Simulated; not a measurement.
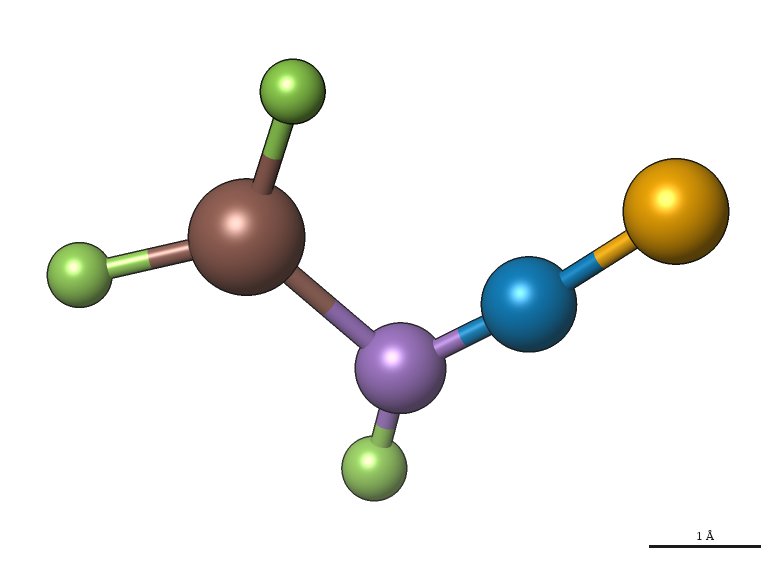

The picture shows a molecular structure as a ball-and-stick model. Colours: chlorine orange, boron blue, carbon purple, aluminium brown, hydrogen green.

Computed geometry: PBE0-D4/def2-TZVP optimisation. No frequency run is at hand to confirm it as a minimum.

Question: Count the atoms of each element.

Answer: CH₃AlBCl, 7 atoms: 1 carbon, 3 hydrogen, 1 aluminium, 1 boron and 1 chlorine.

Question: Which point group does it belong to?

Answer: Cs.

Question: How many sets of symmetry-equivalent atoms are there?

Answer: 7: 1 Cl, 1 B, 1 C, 1 Al, 1 H, 1 H, 1 H.

Question: How many bonds of each kind are drawn?

Answer: 2 Al–H, 1 B–Cl, 1 C–B, 1 C–Al, 1 C–H. Sticks follow a distance rule.

The parts below concern this one geometry. Atoms keep their numbers from picture to picture.

## Dipole moment

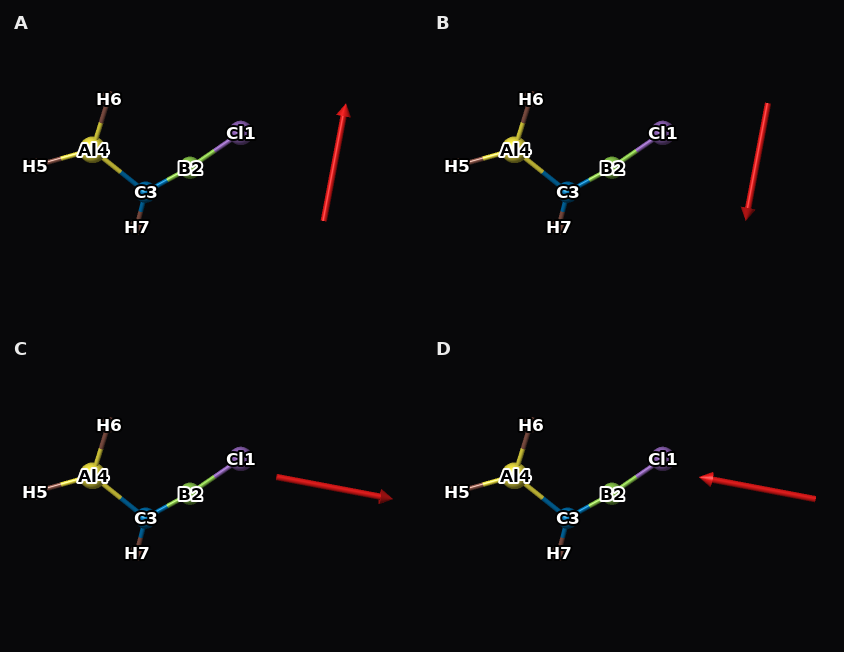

The same molecule four times, each with an arrow. No frequency run is at hand to confirm it as a minimum. Level of theory: RKS PBE0-D4/def2-TZVP.

Question: Which arrow points along the dipole moment, from the negative to the positive end?

Answer: C. The dipole moment is 1.05 D; it points from the side of H5 to the side of Cl1 (the outermost atoms at the two ends).

## Electronic properties

No frequency run is at hand to confirm it as a minimum. Properties computed with RKS B3LYP-D4/def2-TZVPP.

Question: What is the dispersion correction?

Answer: −25.1 kJ/mol.

## Charges

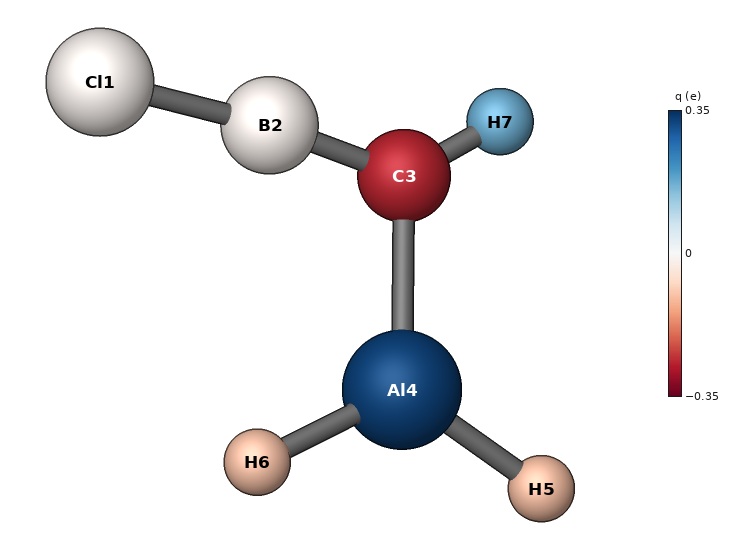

Atoms are coloured by their Mulliken charges. No frequency run is at hand to confirm it as a minimum. Method: RKS PBE0-D4/def2-TZVP.

Question: Which atom carries the highest charge (most positive or least negative)?

Answer: Al4 (0.32 e).

Question: And the lowest?

Answer: C3 (−0.26 e).

List the Mulliken charges.

```csv
atom,value (e)
Cl1,−0.01
B2,−0.01
C3,−0.26
Al4,0.32
H5,−0.10
H6,−0.10
H7,0.17
```

Mulliken values depend strongly on the basis set and can even reverse the polarity of a bond.

Wall time of the runs with 7 atoms in the input: B3LYP-D4/def2-TZVPP, 2.4 s; PBE0-D4/def2-TZVP, 25 s. They ran on 2 threads of Arm Neoverse V1. Launch command: `dft run in.yaml --threads 2 --pin off --events-out ev --progress --plain --max-ram 4352MiB`. Each time covers all that its run computed. The hosts were shared, so the times are rough. The program was a development build.
